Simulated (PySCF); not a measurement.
## CH2OSSi: single-point calculation

CH2OSSi, computed with RKS PBE0-D4/def2-TZVPP, density fitting (PySCF 2.14.0).

The geometry comes from this level: PBE0-D4/def2-TZVP.

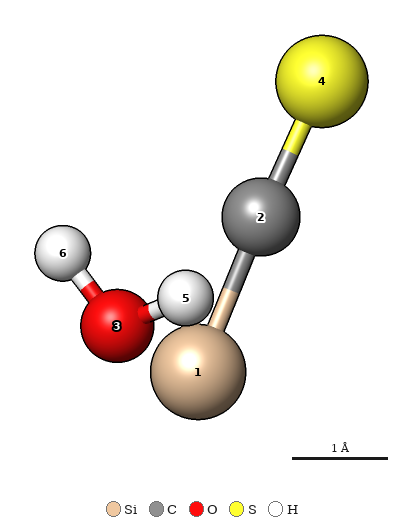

The input geometry (ball-and-stick view, seen at a tilt; atoms are numbered from 1 in the order of the input). Bond lengths as drawn: C–S 1.57 Å, C–Si 1.76 Å and H–O 0.97 Å.

**The input**
```python
import json, numpy as np
from pyscf import gto, scf, dft, mp, cc
EV, BOHR = 27.211386245988, 0.529177210903
mol = gto.M(atom="""
Si 0.697820 -1.171321 0.888765
C 0.280553 -1.033583 -0.816701
O -0.069726 0.773730 1.089299
S -0.044338 -1.021080 -2.349014
H 0.400050 1.332241 0.456631
H -0.992288 0.749755 0.805440
""", basis="def2-tzvpp", charge=0, spin=0, max_memory=4335, verbose=0)
def mean_field(mol, dm=None):
    mf = dft.RKS(mol, xc="pbe0").density_fit()
    mf.conv_tol = 1e-9; mf.grids.level = 4
    mf.kernel(dm0=dm)
    if not mf.converged: mf = mf.newton().run(mf.mo_coeff, mf.mo_occ)
    assert mf.converged
    return mf
def d4(mol):
    from pyscf.dispersion.dftd4 import DFTD4Dispersion
    real = gto.M(atom=[(mol.atom_pure_symbol(i), mol.atom_coord(i)) for i in range(6)], unit='B', charge=mol.charge, spin=None, basis='def2-svp', verbose=0)
    r = DFTD4Dispersion(real, xc="pbe0", atm=True).get_dispersion(grad=True); return r["energy"], r["gradient"]
def energy_and_gradient(mol, dm=None):
    mf = mean_field(mol, dm); e, g = d4(mol)
    return mf, (mf.e_tot + e) * EV, (mf.nuc_grad_method().kernel()[:6] + g) * EV / BOHR
out = {}
mf = mean_field(mol); e = d4(mol)[0]
out.update(energy=(mf.e_tot + e) * EV, converged=True, dispersion=e * EV)
out['s2'] = mf.spin_square()[0]; out['nelec'] = mol.nelec
print(f"Total energy {out['energy']:.6f} eV, <S^2> {out['s2']:.4f}")
json.dump(out, open("out.json", "w"), default=float)
```

Run as:
```bash
OMP_NUM_THREADS=2 python run.py
```

**Log**
```
Total energy -21818.253287 eV, <S^2> 0.0000
```

**Key numbers**

- outcome: converged
- total energy: −21818.2533 eV
- dispersion energy: −0.1281 eV
- hardware: 2 threads of AMD EPYC, 23 GiB of memory available, shared host
- wall time: 8.8 s (CPU time 16 s)
- peak memory: 0.66 GiB
